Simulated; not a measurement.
**Abstraction of Cl: Ga(CH3)Cl2 + Si(CH3)(SiH3)Cl → Ga(CH3)Cl + Si(CH3)(SiH3)Cl2**

Species: Ga(CH3)Cl2, singlet; Si(CH3)(SiH3)Cl, doublet; Ga(CH3)Cl, doublet; Si(CH3)(SiH3)Cl2, singlet. A radical takes Cl: the energy is the difference in strength between the Ga–Cl bond broken and the Si–Cl bond made.

Shapes, held fixed at every level: PBE0-D4/def2-TZVP. Programs: an electronic-structure code. Electronic energies: no zero-point or thermal term.

```csv
level,kind,ΔE (kJ/mol),less CCSD(T)/def2-TZVPP
HF/def2-SVP,Hartree–Fock,-3.9,+13.6
HF/def2-TZVPP,Hartree–Fock,-14.0,+3.5
wB97M-V/def2-TZVPP,range-separated hybrid,-33.8,-16.3
wB97X-V/def2-TZVPP,range-separated hybrid,-22.9,-5.4
MP2/def2-SVP,perturbation theory,-5.1,+12.4
MP2/def2-TZVPP,perturbation theory,-20.8,-3.3
CCSD(T)/def2-SVP,coupled cluster or CI,-4.0,+13.5
CCSD(T)/def2-TZVPP,coupled cluster or CI,-17.5,0.0
```

The highest level, CCSD(T)/def2-TZVPP, gives ΔE = -17.5 kJ/mol; the levels span -33.8 to -3.9. The column of differences is taken from that level and isn't an error. No measured value is set beside it here. Open shells run unrestricted unless RO is named. Relativity is left out for Ga unless named. Correlated rows may include outer-core shells of Ga, which these sets cover unevenly.

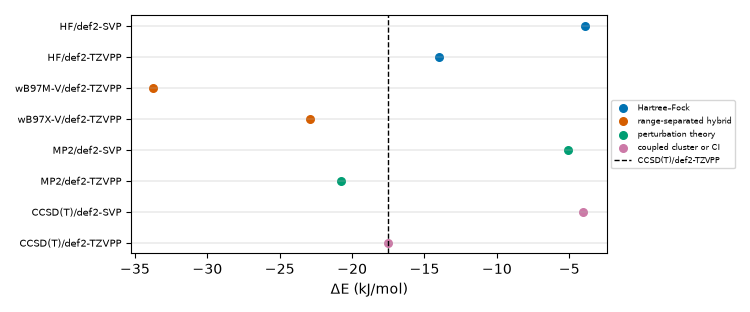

The values of the table, level by level.

Run times: 19 timed runs behind this (inputs of 6 to 11 atoms) took 3.1 s to 19 min of wall time each (median 14 s), on 2 to 4 threads of Arm Neoverse V1 or Arm Neoverse V2 (where recorded). For example: CCSD(T)/def2-SVP single point (4 runs), 3.1 to 8 s each; CCSD(T)/def2-TZVPP single point (4 runs), 70 s to 19 min each. Each time covers all that its run computed. Some hosts were shared, so the times are rough. The program was a development build.
